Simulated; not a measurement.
## CH6OSi: geometry relaxation

The run: geometry relaxation of CH6OSi, SMILES CO[SiH3]. Method and program: RKS B2PLYP/def2-TZVPP.

Figures and captions count atoms from 1; the log counts them from 0 in places.

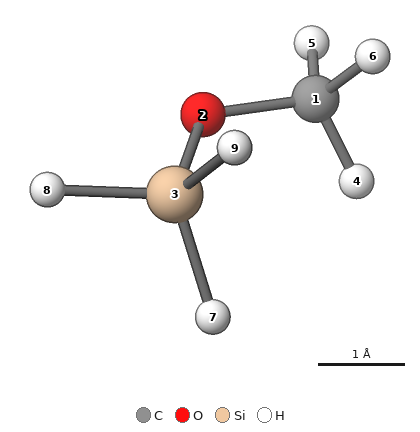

Fig. 1: The starting structure (ball-and-stick view, seen at a tilt; atoms are numbered from 1 in the order of the input). Bond lengths as drawn: C–H 1.11 to 1.12 Å, C–O 1.41 Å, H–Si 1.50 to 1.51 Å and O–Si 1.68 Å.

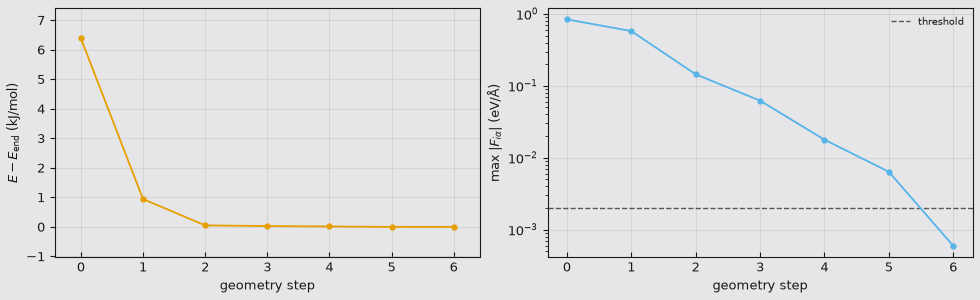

Fig. 2: Progress of the relaxation, step by step (the first geometry is step 0 here and step 1 in the log).

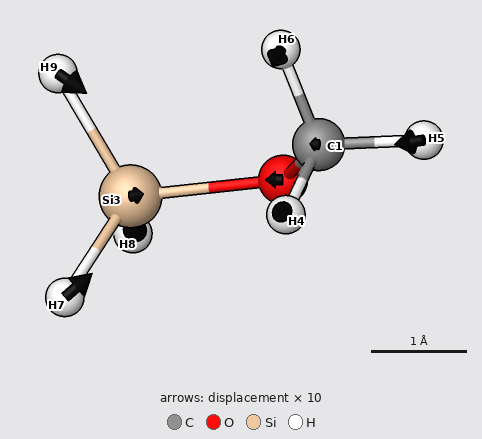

Fig. 3: The starting structure with the displacements as black arrows, magnified 10 times (ball-and-stick view, seen at a tilt). The two geometries are laid on each other by the best rigid fit. Over 6 geometry steps the energy falls by 6.39 kJ/mol. Largest force component: 0.84 eV/Å at the start, 0.0006 eV/Å at the end. The largest moves after the best rigid fit, 0.040 Å, are those of H7 and H9. By element the largest moves are H 0.040 Å, O 0.019 Å, Si 0.017 Å, C 0.011 Å. Among the contacts that change: O2–Si3 1.680 → 1.646 Å, Si3–H7 1.510 → 1.482 Å, Si3–H8 1.498 → 1.472 Å, C1–H4 1.116 → 1.092 Å. (Atoms are counted from 1 in the order of the input.)

The input that produced these results follows, with the program's output.

The input
```yaml
crystal:
  periodic: [false, false, false]
  atoms:
    - { symbol: C, position_ang: [1.66848546, 0.16820564, 0.26887681] }
    - { symbol: O, position_ang: [0.49559511, 0.34523608, -0.49983563] }
    - { symbol: Si, position_ang: [-1.00966295, -0.19303821, 0.01686628] }
    - { symbol: H, position_ang: [1.8970417, -0.90837057, 0.45214742] }
    - { symbol: H, position_ang: [2.52418152, 0.60676852, -0.28454442] }
    - { symbol: H, position_ang: [1.60693224, 0.67702224, 1.25991749] }
    - { symbol: H, position_ang: [-1.01395709, -1.68857112, 0.22422599] }
    - { symbol: H, position_ang: [-1.97698779, 0.18051208, -1.06372962] }
    - { symbol: H, position_ang: [-1.4066982, 0.46049534, 1.31874568] }
basis:
  gaussian: { orbitals: def2-TZVPP }
hamiltonian:
  xc: { name: B2PLYP }
relax:
  f_tol: 0.002
  max_steps: 150
```

Launch command:
```bash
dft run input.yaml --threads 4 --pin off --max-ram 10240MiB --backend cpu --events-out ev --progress --plain --runs-dir out
```

The program's output
```
The last accepted step is kept in [file] (removed where the run ends without a failure and the disk answers)
Engine: dft, aarch64-unknown-linux-gnu
Functional definition: B2PLYP
  parameter a = 0.53
  parameter c = 0.27
  exchange = (1 - a)*b88_x + a*exact_x
  correlation = (1 - c)*lyp_c + c*(mp2_os + mp2_ss)
1246 factors; integrals over basis functions are off by at most 2.4e-4 eV
mean field evaluation 1: about -11047.7511 eV, gradient 4.1e1 eV
mean field evaluation 2: about -11047.8893 eV, gradient 4.1e1 eV
mean field evaluation 4: about -11050.9438 eV, gradient 5.0e0 eV
mean field evaluation 8: about -11050.9967 eV, gradient 3.6e-1 eV
mean field evaluation 16: about -11050.9969 eV, gradient 3.9e-5 eV
mean field -11050.99685501 eV, -406.1166437868 hartree, gradient 4.1e-6 eV, S^2 0.000000; 0 other end points of the search recorded, 0 dependent functions left out
7 core orbitals not correlated: weight in the atoms' cores, before any rotation towards them, 1.000 or more for the frozen orbitals, at most 0.000 for the correlated occupied ones
reference -11050.99702107 eV, -406.1166498895 hartree; 10, 10 occupied and 171, 171 virtual orbitals, 1246 factors
second order -17.96109720 eV of doubles, -0.00000000 eV of singles
the calculation of the forces begins
relax step   1: F+E_penalty+E_count = -11055.84635125 eV  Δ(F+E_penalty+E_count) = +0.000e0 eV  max|allowed force component| = 8.403e-1 eV/Å  Δτ_max = 0.0000 Å  (39 SCF iters, accepted)
these checks for a lower state are left out or cut short: starts, cluster_reference, orbital_swaps, neighbouring_geometries, increment
1246 factors; integrals over basis functions are off by at most 2.4e-4 eV
mean field -11051.06884301 eV, -406.1192892972 hartree, gradient 2.8e-6 eV, S^2 0.000000; 0 other end points of the search recorded, 0 dependent functions left out
7 core orbitals not correlated: weight in the atoms' cores, before any rotation towards them, 1.000 or more for the frozen orbitals, at most 0.000 for the correlated occupied ones
reference -11051.06900733 eV, -406.1192953358 hartree; 10, 10 occupied and 171, 171 virtual orbitals, 1246 factors
second order -17.90349536 eV of doubles, -0.00000000 eV of singles
the calculation of the forces begins
relax step   2: F+E_penalty+E_count = -11055.90278676 eV  Δ(F+E_penalty+E_count) = -5.644e-2 eV  max|allowed force component| = 5.783e-1 eV/Å  Δτ_max = 0.0324 Å  (48 SCF iters, accepted)
these checks for a lower state are left out or cut short: starts, cluster_reference, orbital_swaps, neighbouring_geometries, increment
1246 factors; integrals over basis functions are off by at most 2.4e-4 eV
mean field evaluation 32: about -11050.9347 eV, gradient 1.6e0 eV
mean field -11051.08704562 eV, -406.1199582306 hartree, gradient 2.8e-6 eV, S^2 0.000000; 0 other end points of the search recorded, 0 dependent functions left out
7 core orbitals not correlated: weight in the atoms' cores, before any rotation towards them, 1.000 or more for the frozen orbitals, at most 0.000 for the correlated occupied ones
reference -11051.08720880 eV, -406.1199642276 hartree; 10, 10 occupied and 171, 171 virtual orbitals, 1246 factors
second order -17.87034955 eV of doubles, -0.00000000 eV of singles
the calculation of the forces begins
relax step   3: F+E_penalty+E_count = -11055.91204000 eV  Δ(F+E_penalty+E_count) = -9.253e-3 eV  max|allowed force component| = 1.448e-1 eV/Å  Δτ_max = 0.0119 Å  (48 SCF iters, accepted)
these checks for a lower state are left out or cut short: starts, cluster_reference, orbital_swaps, neighbouring_geometries, increment
1246 factors; integrals over basis functions are off by at most 2.4e-4 eV
mean field -11051.08852209 eV, -406.1200124901 hartree, gradient 2.8e-6 eV, S^2 0.000000; 0 other end points of the search recorded, 0 dependent functions left out
7 core orbitals not correlated: weight in the atoms' cores, before any rotation towards them, 1.000 or more for the frozen orbitals, at most 0.000 for the correlated occupied ones
reference -11051.08868515 eV, -406.1200184822 hartree; 10, 10 occupied and 171, 171 virtual orbitals, 1246 factors
second order -17.86571949 eV of doubles, -0.00000000 eV of singles
the calculation of the forces begins
relax step   4: F+E_penalty+E_count = -11055.91226635 eV  Δ(F+E_penalty+E_count) = -2.264e-4 eV  max|allowed force component| = 6.223e-2 eV/Å  Δτ_max = 0.0097 Å  (49 SCF iters, accepted)
these checks for a lower state are left out or cut short: starts, cluster_reference, orbital_swaps, neighbouring_geometries, increment
1246 factors; integrals over basis functions are off by at most 2.4e-4 eV
mean field -11051.08837145 eV, -406.1200069539 hartree, gradient 1.1e-6 eV, S^2 0.000000; 0 other end points of the search recorded, 0 dependent functions left out
7 core orbitals not correlated: weight in the atoms' cores, before any rotation towards them, 1.000 or more for the frozen orbitals, at most 0.000 for the correlated occupied ones
reference -11051.08853459 eV, -406.1200129494 hartree; 10, 10 occupied and 171, 171 virtual orbitals, 1246 factors
second order -17.86684384 eV of doubles, -0.00000000 eV of singles
the calculation of the forces begins
relax step   5: F+E_penalty+E_count = -11055.91241928 eV  Δ(F+E_penalty+E_count) = -1.529e-4 eV  max|allowed force component| = 1.782e-2 eV/Å  Δτ_max = 0.0093 Å  (38 SCF iters, accepted)
these checks for a lower state are left out or cut short: starts, cluster_reference, orbital_swaps, neighbouring_geometries, increment
1246 factors; integrals over basis functions are off by at most 2.4e-4 eV
mean field evaluation 64: about -11050.9380 eV, gradient 1.0e0 eV
mean field -11051.08819930 eV, -406.1200006278 hartree, gradient 2.3e-6 eV, S^2 0.000000; 0 other end points of the search recorded, 0 dependent functions left out
7 core orbitals not correlated: weight in the atoms' cores, before any rotation towards them, 1.000 or more for the frozen orbitals, at most 0.000 for the correlated occupied ones
reference -11051.08836240 eV, -406.1200066214 hartree; 10, 10 occupied and 171, 171 virtual orbitals, 1246 factors
second order -17.86800210 eV of doubles, -0.00000000 eV of singles
the calculation of the forces begins
relax step   6: F+E_penalty+E_count = -11055.91255987 eV  Δ(F+E_penalty+E_count) = -1.406e-4 eV  max|allowed force component| = 6.379e-3 eV/Å  Δτ_max = 0.0064 Å  (36 SCF iters, accepted)
these checks for a lower state are left out or cut short: starts, cluster_reference, orbital_swaps, neighbouring_geometries, increment
1246 factors; integrals over basis functions are off by at most 2.4e-4 eV
mean field -11051.08815721 eV, -406.1199990810 hartree, gradient 2.1e-6 eV, S^2 0.000000; 0 other end points of the search recorded, 0 dependent functions left out
7 core orbitals not correlated: weight in the atoms' cores, before any rotation towards them, 1.000 or more for the frozen orbitals, at most 0.000 for the correlated occupied ones
reference -11051.08832029 eV, -406.1200050741 hartree; 10, 10 occupied and 171, 171 virtual orbitals, 1246 factors
second order -17.86817724 eV of doubles, -0.00000000 eV of singles
the calculation of the forces begins
relax step   7: F+E_penalty+E_count = -11055.91256507 eV  Δ(F+E_penalty+E_count) = -5.199e-6 eV  max|allowed force component| = 5.957e-4 eV/Å  Δτ_max = 0.0013 Å  (32 SCF iters, accepted)
1246 factors; integrals over basis functions are off by at most 2.4e-4 eV
mean field evaluation 96: about -11051.0882 eV, gradient 5.2e-4 eV
mean field -11051.08815721 eV, -406.1199990810 hartree, gradient 2.1e-6 eV, S^2 0.000000; 1 other end points of the search recorded, 0 dependent functions left out
7 core orbitals not correlated: weight in the atoms' cores, before any rotation towards them, 1.000 or more for the frozen orbitals, at most 0.000 for the correlated occupied ones
reference -11051.08832029 eV, -406.1200050741 hartree; 10, 10 occupied and 171, 171 virtual orbitals, 1246 factors
second order -17.86817724 eV of doubles, -0.00000000 eV of singles
the calculation of the forces begins
Total energy: -11055.91272815 eV, -406.2972987927 hartree
Atom 0 at     1.663847     0.162981     0.277505 Å, force    -0.000596    -0.000033    -0.000151 eV/Å
Atom 1 at     0.481891     0.337151    -0.488693 Å, force     0.000499    -0.000184     0.000541 eV/Å
Atom 2 at    -0.993774    -0.188994     0.014630 Å, force     0.000098     0.000022    -0.000002 eV/Å
Atom 3 at     1.873341    -0.895077     0.447847 Å, force    -0.000257     0.000325    -0.000030 eV/Å
Atom 4 at     2.491263     0.597050    -0.277579 Å, force     0.000331     0.000073    -0.000027 eV/Å
Atom 5 at     1.587763     0.666627     1.243395 Å, force    -0.000152    -0.000224    -0.000312 eV/Å
Atom 6 at    -0.991813    -1.655828     0.222861 Å, force     0.000095    -0.000052    -0.000060 eV/Å
Atom 7 at    -1.950846     0.174576    -1.042659 Å, force    -0.000082    -0.000026     0.000020 eV/Å
Atom 8 at    -1.376742     0.449773     1.295362 Å, force     0.000063     0.000099     0.000020 eV/Å
Dipole moment:     0.152210    -0.062862     0.178052 e Å
```

Trajectory as extended XYZ (Å, eV, eV/Å), 7 frames, from step=1 to step=7
```
9
Properties=species:S:1:pos:R:3:forces:R:3 step=1 energy=-11055.84635
C     1.6685    0.1682    0.2689    0.7971  -0.1047   0.4918
O     0.4956    0.3452   -0.4998   -0.8403  -0.3129   0.3128
Si   -1.0097   -0.1930    0.0169    0.3493   0.1346  -0.1390
H     1.8970   -0.9084    0.4521   -0.2165   0.6537  -0.1591
H     2.5242    0.6068   -0.2845   -0.5813  -0.2579   0.2974
H     1.6069    0.6770    1.2599   -0.0432  -0.2933  -0.6416
H    -1.0140   -1.6886    0.2242    0.0380   0.5122  -0.0661
H    -1.9770    0.1805   -1.0637    0.3256  -0.1144   0.3415
H    -1.4067    0.4605    1.3187    0.1713  -0.2173  -0.4377
9
Properties=species:S:1:pos:R:3:forces:R:3 step=2 energy=-11055.90279
C     1.6607    0.1647    0.2730    0.3602  -0.0477   0.2231
O     0.4886    0.3423   -0.4965   -0.5783  -0.1683   0.1229
Si   -1.0028   -0.1920    0.0172    0.4197   0.1541  -0.1520
H     1.8764   -0.8992    0.4490   -0.0735   0.2097  -0.0546
H     2.5008    0.5986   -0.2769   -0.1786  -0.0801   0.0931
H     1.5895    0.6687    1.2478   -0.0182  -0.0924  -0.2085
H    -0.9931   -1.6638    0.2254   -0.0063   0.1067  -0.0174
H    -1.9554    0.1771   -1.0493    0.0533  -0.0355   0.0887
H    -1.3798    0.4519    1.3030    0.0217  -0.0465  -0.0954
9
Properties=species:S:1:pos:R:3:forces:R:3 step=3 energy=-11055.91204
C     1.6588    0.1629    0.2758    0.0968  -0.0053   0.0451
O     0.4832    0.3400   -0.4939   -0.1448  -0.0293   0.0056
Si   -0.9930   -0.1895    0.0159    0.0966   0.0491  -0.0617
H     1.8681   -0.8947    0.4478   -0.0083  -0.0201  -0.0054
H     2.4909    0.5949   -0.2732    0.0095   0.0099  -0.0160
H     1.5828    0.6648    1.2424   -0.0143   0.0130   0.0114
H    -0.9855   -1.6551    0.2227   -0.0045  -0.0203   0.0092
H    -1.9498    0.1735   -1.0403   -0.0224   0.0005  -0.0090
H    -1.3705    0.4514    1.2955   -0.0086   0.0026   0.0209
9
Properties=species:S:1:pos:R:3:forces:R:3 step=4 energy=-11055.91227
C     1.6668    0.1631    0.2784   -0.0622  -0.0196   0.0161
O     0.4829    0.3356   -0.4853   -0.0126   0.0203  -0.0444
Si   -0.9949   -0.1883    0.0129    0.0267  -0.0123   0.0338
H     1.8737   -0.8963    0.4476    0.0206   0.0285   0.0075
H     2.4919    0.5981   -0.2793    0.0042  -0.0054   0.0121
H     1.5877    0.6675    1.2443    0.0286  -0.0156  -0.0150
H    -0.9922   -1.6547    0.2226   -0.0064  -0.0083  -0.0044
H    -1.9541    0.1740   -1.0427    0.0102   0.0063  -0.0087
H    -1.3768    0.4493    1.2942   -0.0091   0.0062   0.0031
9
Properties=species:S:1:pos:R:3:forces:R:3 step=5 energy=-11055.91242
C     1.6661    0.1630    0.2783    0.0007   0.0092  -0.0178
O     0.4810    0.3344   -0.4837    0.0090  -0.0073   0.0176
Si   -0.9959   -0.1903    0.0164   -0.0045   0.0050  -0.0113
H     1.8804   -0.8941    0.4484   -0.0090  -0.0001  -0.0029
H     2.4882    0.5992   -0.2829    0.0146  -0.0022   0.0096
H     1.5948    0.6676    1.2440   -0.0090  -0.0002  -0.0029
H    -0.9994   -1.6573    0.2225    0.0045  -0.0017   0.0033
H    -1.9459    0.1770   -1.0456   -0.0107  -0.0022   0.0005
H    -1.3844    0.4487    1.2952    0.0043  -0.0004   0.0040
9
Properties=species:S:1:pos:R:3:forces:R:3 step=6 energy=-11055.91256
C     1.6644    0.1631    0.2774   -0.0064  -0.0020   0.0016
O     0.4817    0.3367   -0.4879    0.0060   0.0010   0.0002
Si   -0.9942   -0.1892    0.0149    0.0014   0.0010  -0.0015
H     1.8742   -0.8948    0.4477    0.0004  -0.0009   0.0003
H     2.4917    0.5973   -0.2779   -0.0031   0.0007  -0.0025
H     1.5886    0.6668    1.2432    0.0002   0.0003   0.0009
H    -0.9931   -1.6561    0.2230    0.0009  -0.0001  -0.0003
H    -1.9504    0.1749   -1.0431   -0.0002  -0.0006   0.0012
H    -1.3780    0.4494    1.2954    0.0007   0.0005   0.0000
9
Properties=species:S:1:pos:R:3:forces:R:3 step=7 energy=-11055.91257
C     1.6638    0.1630    0.2775   -0.0006   0.0000  -0.0002
O     0.4819    0.3372   -0.4887    0.0005  -0.0002   0.0005
Si   -0.9938   -0.1890    0.0146    0.0001   0.0000   0.0000
H     1.8733   -0.8951    0.4478   -0.0003   0.0003   0.0000
H     2.4913    0.5970   -0.2776    0.0003   0.0001   0.0000
H     1.5878    0.6666    1.2434   -0.0002  -0.0002  -0.0003
H    -0.9918   -1.6558    0.2229    0.0001  -0.0001  -0.0001
H    -1.9508    0.1746   -1.0427   -0.0001   0.0000   0.0000
H    -1.3767    0.4498    1.2954    0.0001   0.0001   0.0000
```

Summary

| quantity | value |
| --- | --- |
| outcome | converged |
| total energy | −11055.9127 eV |
| mean-field energy | −11051.0883 eV |
| SCF solution under orbital rotations | stable |
| largest force (length of the vector) at the end | 0.001 eV/Å |
| hardware | 4 threads of Arm Neoverse N1, 98 GiB of memory available, shared host |
| wall time | 82 s (CPU time 5.2 min) |
| peak memory | 0.64 GiB |
